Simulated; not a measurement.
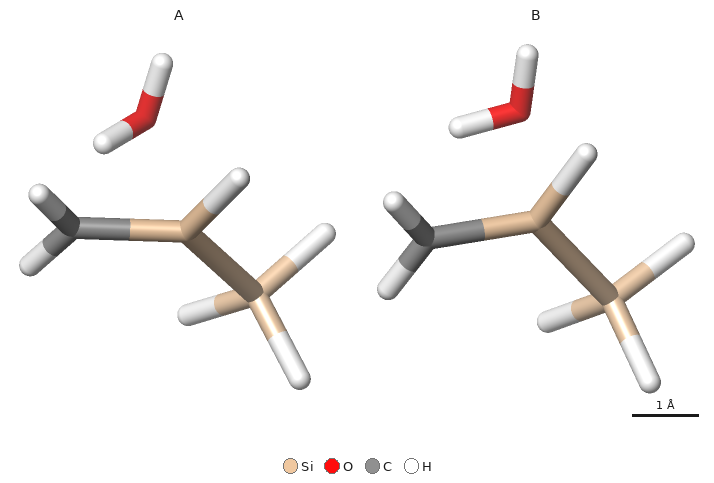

Two geometries of CH8OSi2, drawn at one scale. One is the start of a relaxation, the other its converged end. The picture is a stick view, seen from a free direction.

These are results of an electronic-structure code, RKS PBE-D4/def2-SVP, not measurements. Settings: no spin polarisation; force threshold 0.03 eV/Å; at most 50 steps.

> Which of the two is the end point?

Structure B is the relaxed one. The run was meant to prepare an end point of a later path (reaction) calculation, from a guessed geometry; whether the relaxed structure still is that end point isn't judged here. The atom that moves furthest after the best rigid fit is an H atom (0.56 Å). By element the largest moves are H 0.56 Å, O 0.37 Å, Si 0.29 Å, C 0.18 Å. Among the contacts that change: O–Si 3.066 → 2.626 Å, C–H 1.106 → 1.102 Å. Bond angles that change, for instance: H–Si–H 111.9° → 109.7°. Over 9 accepted moves (11 points after the start) the energy falls by 5.18 kJ/mol. The largest force component goes from 0.22 to 0.023 eV/Å. The line search rejected the trial steps at points 1, 9 of the run, counted from 0. Cost: 25 s on 2 threads of Arm Neoverse V1, on a shared host, peak memory 0.14 GiB.

Limits of the set-up: the start holds two separate molecules, 2.4 Å apart at their closest, whose relative position is a soft coordinate.
